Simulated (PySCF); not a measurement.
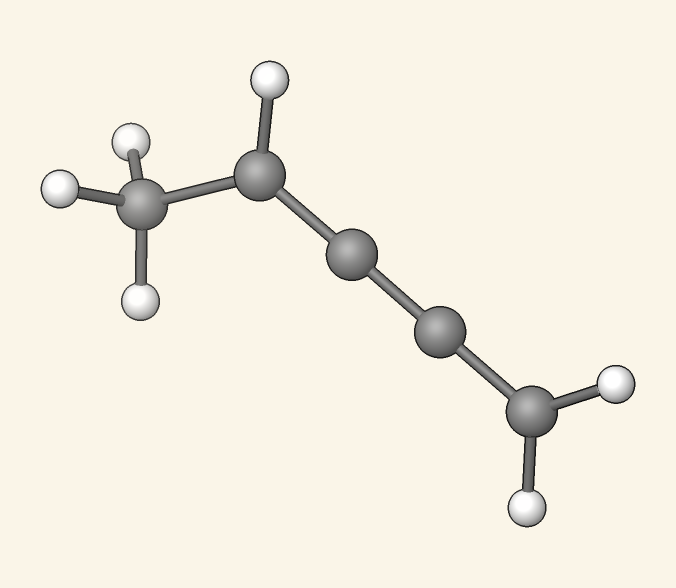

The picture comes from a calculation with PySCF.

A ball-and-stick model of a molecule. Colours: carbon grey, hydrogen white.

Identify the structure.

It has 11 atoms: 5 carbon and 6 hydrogen (C₅H₆). Its SMILES string is `C=C=C=CC`. It has no ring. The point group is Cs. Coordination: 2 C trigonal planar; 2 C linear; 1 C tetrahedral.

Timing: the PBE0-D3(BJ)/def2-SVP geometry optimisation behind this (11 atoms in its input) took 11 s on one thread (processor not recorded).
